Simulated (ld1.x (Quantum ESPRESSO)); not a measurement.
**Arsenic: generating and testing an ultrasoft potential**

Task: generate the file, and judge it by its errors in other configurations, its logarithmic derivatives, its ghosts and its cutoff.

Program: ld1.x (Quantum ESPRESSO) 7.5. Reference atom: PBEsol, scalar-relativistic, spherical and spin-unpolarised. All values are calculated.

## Step 1: Starting point

The settings as typed:

```json
{"element": "arsenic (As, Z = 33)", "type": "ultrasoft", "frozen core": "[Ar] 3d10", "valence charge": "5", "reference configuration": "4s2 4p2.75 (charge +0.25)", "partial waves": "4s (bound): rcut 1.60, rcutus 1.80 bohr; 4s channel at 1.25 Ry: rcut 1.60, rcutus 1.80 bohr; 4p (bound): rcut 2.20, rcutus 2.50 bohr; 4p channel at -0.1 Ry: rcut 2.20, rcutus 2.50 bohr; 4d channel at 0.35 Ry: rcut 1.60, rcutus 1.95 bohr; 4d channel at 1 Ry: rcut 1.60, rcutus 1.95 bohr", "local potential": "all-electron potential smoothed inside 2.50 bohr (lloc = -2)", "core correction": "not asked for", "augmentation charge": "PSQ, inside the norm-conserving radii"}
```

An earlier all-electron run gives the scale for the radii.

All-electron outer shells of the reference configuration (PBEsol, scalar-relativistic, ld1.x):

```json
{"shell": "3p", "level (eV)": "-135.71", "outermost node (bohr)": "0.22", "outermost maximum (bohr)": "0.52"}
{"shell": "3d", "level (eV)": "-42.89", "outermost node (bohr)": "–", "outermost maximum (bohr)": "0.47"}
{"shell": "4s", "level (eV)": "-16.58", "outermost node (bohr)": "0.73", "outermost maximum (bohr)": "1.61"}
{"shell": "4p", "level (eV)": "-7.10", "outermost node (bohr)": "0.78", "outermost maximum (bohr)": "1.97"}
```

## Step 2: The generation run

The input, As.in:

```
 &input
   title='As', zed=33., rel=1, dft='PBESOL', iswitch=3,
   config='[Ar] 3d10 4s2 4p2.75 4d-2',
   nld=3, rlderiv=2.70, eminld=-3.0, emaxld=5.0, deld=0.02
 /
 &inputp
   pseudotype=3, tm=.true., lloc=-2, rcloc=2.50,
   nlcc=.false.,
   which_augfun='PSQ', rmatch_augfun_nc=.true.,
   file_pseudopw='As.UPF', file_wfcaegen='ae.wfc', file_wfcncgen='nc.wfc', file_beta='beta', file_chi='chi', file_wfcusgen='us.wfc'
 /
6
4S  1  0   2.00   0.00  1.60  1.80  0.0
4S  1  0   0.00   1.25  1.60  1.80  0.0
4P  2  1   2.75   0.00  2.20  2.50  0.0
4P  2  1   0.00  -0.10  2.20  2.50  0.0
4D  3  2  -2.00   0.35  1.60  1.95  0.0
4D  3  2  -2.00   1.00  1.60  1.95  0.0
 &test
   configts(1)='4s2 4p2.75'
 /
```

On the command line:

```
ld1.x < As.in > As.out
```

The output, As.out (without the banner and most projector matrices):

```text
     Program LD1 v.7.5
     --------------------------- All-electron run ----------------------------

     As
     scalar relativistic calculation

     atomic number is 33.00
     dft =PBESOL   lsd =0 sic =0 latt =0  beta=0.20 tr2=1.0E-14
     Exchange-correlation= PBESOL
                           (   1   4  10   8   0   0   0)
     mesh =1209 r(mesh) =  99.83237 a.u. xmin = -7.00 dx = 0.01250
     1 Ry =  13.60569312 eV, c = 137.03599908

     n l     nl                  e(Ry)          e(Ha)          e(eV)
     1 0     1S 1( 2.00)      -860.8393      -430.4196    -11712.3152
     2 0     2S 1( 2.00)      -109.3522       -54.6761     -1487.8121
     2 1     2P 1( 6.00)       -95.9340       -47.9670     -1305.2485
     3 0     3S 1( 2.00)       -14.1230        -7.0615      -192.1532
     3 1     3P 1( 6.00)        -9.9748        -4.9874      -135.7140
     3 2     3D 1(10.00)        -3.1521        -1.5761       -42.8870
     4 0     4S 1( 2.00)        -1.2185        -0.6093       -16.5789
     4 1     4P 1( 2.75)        -0.5219        -0.2609        -7.1002

     final scf error:  8.3E-15 reached in  38 iterations

     Etot =   -4518.302383 Ry,   -2259.151191 Ha,  -61474.635655 eV

     Ekin =    4604.869397 Ry,    2302.434698 Ha,   62652.439881 eV
     Encl =  -10889.248914 Ry,   -5444.624457 Ha, -148155.779069 eV
     Eh   =    1929.921927 Ry,     964.960963 Ha,   26257.925486 eV
     Exc  =    -163.844791 Ry,     -81.922396 Ha,   -2229.221953 eV

     normalization and overlap integrals

     s(1S/1S) =  1.000000  <r> =   0.0455  <r2> =    0.0028  r(max) =   0.0299
     s(2S/2S) =  1.000000  <r> =   0.2029  <r2> =    0.0485  r(max) =   0.1701
     s(2P/2P) =  1.000000  <r> =   0.1773  <r2> =    0.0385  r(max) =   0.1358
     s(3S/3S) =  1.000000  <r> =   0.5988  <r2> =    0.4133  r(max) =   0.5239
     s(3P/3P) =  1.000000  <r> =   0.6175  <r2> =    0.4483  r(max) =   0.5239
     s(3D/3D) =  1.000000  <r> =   0.6784  <r2> =    0.5824  r(max) =   0.4740
     s(4S/4S) =  1.000000  <r> =   1.9232  <r2> =    4.2558  r(max) =   1.6136
     s(4P/4P) =  1.000000  <r> =   2.4752  <r2> =    7.2160  r(max) =   1.9709

     ------------------------ End of All-electron run ------------------------

     --------------------- Generating US pseudopotential ---------------------

      Generating local potential from pseudized AE potential:
      Matching radius rcloc =   2.5000
      Enforcing V''(0)=0 (lloc=-2)

      Local pseudo, rcloc= 2.531 Estimated cut-off energy=     4.86 Ry
      Wfc-us  4S rcutus= 1.783  Estimated cut-off energy=    14.46 Ry
      Wfc-us  4S rcutus= 1.783  Estimated cut-off energy=    20.14 Ry
      Wfc-us  4P rcutus= 2.531  Estimated cut-off energy=    12.18 Ry
      Wfc-us  4P rcutus= 2.531  Estimated cut-off energy=    13.50 Ry
      Wfc-us  4D rcutus= 1.971  Estimated cut-off energy=    26.96 Ry
      Wfc-us  4D rcutus= 1.971  Estimated cut-off energy=    27.73 Ry

     Q pseudized with Bessel functions
     Expected ecutrho=     154.2319 due to l1=  2   l2=  2

     ------------------- End of pseudopotential generation -------------------

     [... the all-electron block is printed once more ...]


     Computing logarithmic derivative in   2.71085
     Message from routine run_pseudo:
     Warning: convergence not achieved
     Computing logarithmic derivative in   2.71085
     Computing the partial wave expansion
     R is outside the sphere for l=    0 j= 0.00
     R is outside the sphere for l=    0 j= 0.00
     R is outside the sphere for l=    1 j= 0.00
     R is outside the sphere for l=    1 j= 0.00
     R is outside the sphere for l=    2 j= 0.00
     R is outside the sphere for l=    2 j= 0.00

     ---------------------- Testing the pseudopotential ----------------------

     As
     scalar relativistic calculation

     atomic number is 33.00   valence charge is  5.00
     dft =PBESOL   lsd =0 sic =0 latt =0  beta=0.20 tr2=1.0E-14
     mesh =1209 r(mesh) =  99.83237 xmin = -7.00 dx = 0.01250

     n l     nl             e AE (Ry)        e PS (Ry)    De AE-PS (Ry)
     1 0     4S   1( 2.00)       -1.21852       -1.21852        0.00000
     2 1     4P   1( 2.75)       -0.52186       -0.52186        0.00000

     eps = 7.3E-11  iter =201

     Etot =   -4518.302383 Ry,   -2259.151191 Ha,  -61474.635655 eV
     Etotps =   -12.198932 Ry,      -6.099466 Ha,    -165.974922 eV

     Ekin =       4.470235 Ry,       2.235117 Ha,      60.820645 eV
     Encl =     -21.942745 Ry,     -10.971373 Ha,    -298.546260 eV
     Ehrt =       9.122624 Ry,       4.561312 Ha,     124.119619 eV
     Ecxc =      -2.657138 Ry,      -1.328569 Ha,     -36.152204 eV
     Epseu=      -1.191907 Ry,      -0.595954 Ha,     -16.216723 eV

     ---------------------- End of pseudopotential test ----------------------
```

Run time: 4.4 s. Hardware: 1 thread, shared host. (Generation and the later configuration tests together.)

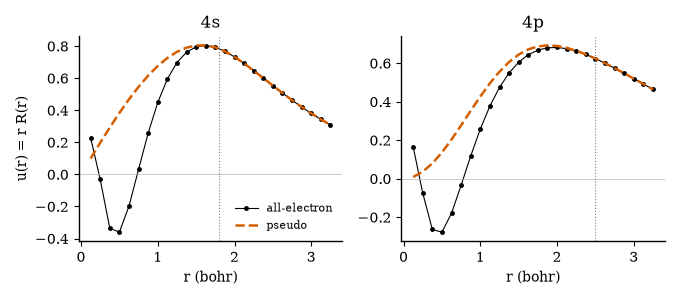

All-electron and pseudo partial waves (4s, 4p), with the matching radii dotted. The curves join 26 sampled radii, too few to resolve the innermost nodes.

## Step 3: Transferability test

The input, As.test.in:

```
 &input
   title='As', zed=33., rel=1, dft='PBESOL', iswitch=2,
   config='[Ar] 3d10 4s2 4p2.75 4d-2'
 /
 &test
   file_pseudo='As.UPF', nconf=8,
   configts(1)='4s2 4p2.75',
   configts(2)='4s2 4p3',
   configts(3)='4s2 4p2',
   configts(4)='4s2 4p1',
   configts(5)='4s2 4p2.5',
   configts(6)='4s1 4p4',
   configts(7)='4s1 4p3',
   configts(8)='4s1 4p0'
 /
```

On the command line:

```
ld1.x < As.test.in > As.test.out
```

As.test.out, the pseudopotential blocks, each with the warnings that came before it:

```text
     Warning: convergence not achieved
     ---------------------- Testing the pseudopotential ----------------------

     As
     scalar relativistic calculation

     atomic number is 33.00   valence charge is  5.00
     dft =PBESOL   lsd =0 sic =0 latt =0  beta=0.20 tr2=1.0E-14
     mesh =1209 r(mesh) =  99.83237 xmin = -7.00 dx = 0.01250

     n l     nl             e AE (Ry)        e PS (Ry)    De AE-PS (Ry)
     1 0     4S   1( 2.00)       -1.21852       -1.21852        0.00000
     2 1     4P   1( 2.75)       -0.52186       -0.52186        0.00000

     eps = 8.3E-11  iter =201

     Etot =   -4518.302383 Ry,   -2259.151191 Ha,  -61474.635655 eV
     Etotps =   -12.198932 Ry,      -6.099466 Ha,    -165.974922 eV

     Ekin =       4.470235 Ry,       2.235117 Ha,      60.820645 eV
     Encl =     -21.942745 Ry,     -10.971373 Ha,    -298.546260 eV
     Ehrt =       9.122624 Ry,       4.561312 Ha,     124.119619 eV
     Ecxc =      -2.657138 Ry,      -1.328569 Ha,     -36.152204 eV
     Epseu=      -1.191907 Ry,      -0.595954 Ha,     -16.216723 eV

     ---------------------- End of pseudopotential test ----------------------

     Warning: convergence not achieved
     ---------------------- Testing the pseudopotential ----------------------

     As
     [...]
     n l     nl             e AE (Ry)        e PS (Ry)    De AE-PS (Ry)
     1 0     4S   1( 2.00)       -1.06594       -1.06583       -0.00011
     2 1     4P   1( 3.00)       -0.38192       -0.38181       -0.00011

     eps = 1.1E-11  iter =201

     Etot =   -4518.415180 Ry,   -2259.207590 Ha,  -61476.170341 eV
     Etotps =   -12.311733 Ry,      -6.155866 Ha,    -167.509656 eV
     dEtot_ae =      -0.112797 Ry
     dEtot_ps =      -0.112801 Ry,   Delta E=       0.000003 Ry

     [...]
     ---------------------- End of pseudopotential test ----------------------

     Warning: convergence not achieved
     ---------------------- Testing the pseudopotential ----------------------

     As
     [...]
     n l     nl             e AE (Ry)        e PS (Ry)    De AE-PS (Ry)
     1 0     4S   1( 2.00)       -1.71853       -1.71932        0.00079
     2 1     4P   1( 2.00)       -0.98166       -0.98245        0.00079

     eps = 4.0E-11  iter =201

     Etot =   -4517.742078 Ry,   -2258.871039 Ha,  -61467.012316 eV
     Etotps =   -11.638295 Ry,      -5.819147 Ha,    -158.347065 eV
     dEtot_ae =       0.560305 Ry
     dEtot_ps =       0.560637 Ry,   Delta E=      -0.000332 Ry

     [...]
     ---------------------- End of pseudopotential test ----------------------

     Warning: convergence not achieved
     ---------------------- Testing the pseudopotential ----------------------

     As
     [...]
     n l     nl             e AE (Ry)        e PS (Ry)    De AE-PS (Ry)
     1 0     4S   1( 2.00)       -2.46148       -2.46404        0.00256
     2 1     4P   1( 1.00)       -1.66813       -1.67075        0.00262

     eps = 1.4E-11  iter =201

     Etot =   -4516.423421 Ry,   -2258.211711 Ha,  -61449.071082 eV
     Etotps =   -10.317776 Ry,      -5.158888 Ha,    -140.380499 eV
     dEtot_ae =       1.878961 Ry
     dEtot_ps =       1.881155 Ry,   Delta E=      -0.002194 Ry

     [...]
     ---------------------- End of pseudopotential test ----------------------

     Warning: convergence not achieved
     ---------------------- Testing the pseudopotential ----------------------

     As
     [...]
     n l     nl             e AE (Ry)        e PS (Ry)    De AE-PS (Ry)
     1 0     4S   1( 2.00)       -1.37868       -1.37886        0.00019
     2 1     4P   1( 2.50)       -0.66891       -0.66910        0.00019

     eps = 6.5E-12  iter =201

     Etot =   -4518.153698 Ry,   -2259.076849 Ha,  -61472.612699 eV
     Etotps =   -12.050202 Ry,      -6.025101 Ha,    -163.951355 eV
     dEtot_ae =       0.148684 Ry
     dEtot_ps =       0.148729 Ry,   Delta E=      -0.000045 Ry

     [...]
     ---------------------- End of pseudopotential test ----------------------

     Warning: convergence not achieved
     ---------------------- Testing the pseudopotential ----------------------

     As
     [...]
     n l     nl             e AE (Ry)        e PS (Ry)    De AE-PS (Ry)
     1 0     4S   1( 1.00)       -1.13045       -1.12512       -0.00533  !
     2 1     4P   1( 4.00)       -0.42923       -0.42869       -0.00054

     eps = 2.4E-09  iter =201

     Etot =   -4517.722472 Ry,   -2258.861236 Ha,  -61466.745572 eV
     Etotps =   -11.620724 Ry,      -5.810362 Ha,    -158.108003 eV
     dEtot_ae =       0.579910 Ry
     dEtot_ps =       0.578208 Ry,   Delta E=       0.001702 Ry

     [...]
     ---------------------- End of pseudopotential test ----------------------

     Warning: convergence not achieved
     ---------------------- Testing the pseudopotential ----------------------

     As
     [...]
     n l     nl             e AE (Ry)        e PS (Ry)    De AE-PS (Ry)
     1 0     4S   1( 1.00)       -1.78483       -1.78018       -0.00465
     2 1     4P   1( 3.00)       -1.03486       -1.03532        0.00045

     eps = 5.9E-04  iter =201

     Etot =   -4516.998642 Ry,   -2258.499321 Ha,  -61456.897361 eV
     Etotps =   -10.896945 Ry,      -5.448473 Ha,    -148.260492 eV
     dEtot_ae =       1.303741 Ry
     dEtot_ps =       1.301987 Ry,   Delta E=       0.001754 Ry

     [...]
     ---------------------- End of pseudopotential test ----------------------

     Warning: convergence not achieved
     ---------------------- Testing the pseudopotential ----------------------

     As
     [...]
     n l     nl             e AE (Ry)        e PS (Ry)    De AE-PS (Ry)
     1 0     4S   1( 1.00)       -4.18019       -4.16175       -0.01844  !
     2 1     4P   1( 0.00)       -3.26429       -3.25259       -0.01170  !

     eps = 3.7E-10  iter =201

     Etot =   -4510.664663 Ry,   -2255.332331 Ha,  -61370.719183 eV
     Etotps =    -4.559463 Ry,      -2.279731 Ha,     -62.034652 eV
     dEtot_ae =       7.637720 Ry
     dEtot_ps =       7.639469 Ry,   Delta E=      -0.001749 Ry

     [...]
     ---------------------- End of pseudopotential test ----------------------
```

1 test gave no usable energy difference (4s1 4p3).

Energies count from the reference configuration 4s2 4p2.75; the error is all-electron less pseudo. A star marks tests that logged a warning.

| valence configuration | charge | ΔE all-electron (eV) | error AE − PS (meV) |
| --- | --- | --- | --- |
| 4s2 4p3 * | 0 | -1.535 | 0.0 |
| 4s2 4p2 * | +1 | 7.623 | -4.5 |
| 4s2 4p1 * | +2 | 25.565 | -30 |
| 4s2 4p2.5 * | +0.5 | 2.023 | -0.6 |
| 4s1 4p4 * | 0 | 7.890 | +23 |
| 4s1 4p0 * | +4 | 103.916 | -24 |

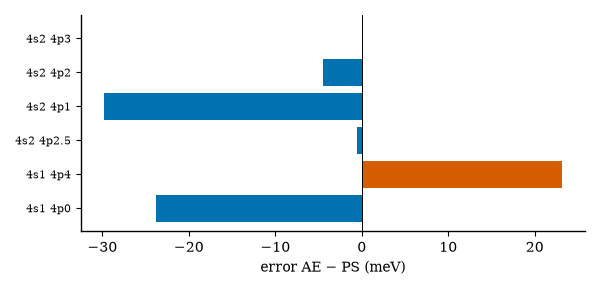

Error of the potential in each test configuration.

## Step 4: Does it scatter like the atom?

Taken from the files of the generation run. The phase is arctan(r·u′/u) with u = r·R, unwrapped, with energies in Ry. A pole is an energy at which the radial function vanishes at the test radius. The pseudo phase is shifted by a multiple of π to meet the all-electron one at the reference energy. Levels narrower than the energy grid can be missing from the poles. Left out: p, where the overlap operator is not positive , so their phases aren't trusted. The last column is the largest difference on the grid between −1 and +1 Ry.

```tsv
channel	radius (bohr)	reference (Ry)	poles AE	poles PS	window around the reference with phases within 0.05 rad (Ry)	largest difference near zero (rad)
s	2.71	-1.22	-0.64	-0.64	the whole range	0.000
d	2.71	0.35	2.42	2.41	below 4.3	0.000
```

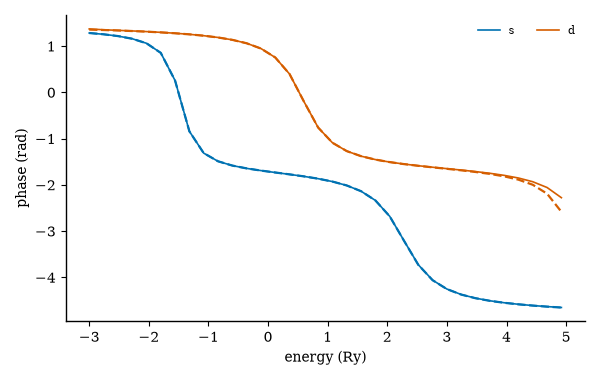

Phases by channel: all-electron solid, pseudo dashed.

## Step 5: Cutoff and ghost test in a Bessel basis

This step uses the generator's waves and projectors in a separate script. Basis: spherical Bessel functions vanishing at 20 bohr, q² up to the cutoff; potential fixed at the reference.

No cutoffs are read. The overlap operator is not positive in p (lowest eigenvalue -0.239), so the test is not defined there. The ghost test is not conclusive.

## Step 6: Results

```
                                                quantity                                                                   value
                                                 cutoffs                                                          not determined
                                            bound ghosts                                                          not determined
                            largest test error (AE − PS)  -30 meV, for 4s2 4p1 (one of 8 tests with a warning) (1 test unsolved)
largest phase difference near zero energy, channels read                                                               0.000 rad
         lowest eigenvalue of the overlap (Bessel basis)                                                              -0.239 (p)
               density cutoff estimated by the generator                                                                  154 Ry
```

**Reading.** The overlap operator is not positive definite in p, so a plane-wave run would break down once the basis is large enough. By total energies transferability is fair where solved: the largest error is 30 meV on 25.6 eV, for 4s2 4p1. Of the tests 1 gave no usable energy difference, which is a warning in itself. No cutoffs are read. Ghosts could not be judged. Near zero energy the phases of the channels with partial waves that could be evaluated agree within 0.001 rad. All of this concerns the isolated atom, not yet a solid.
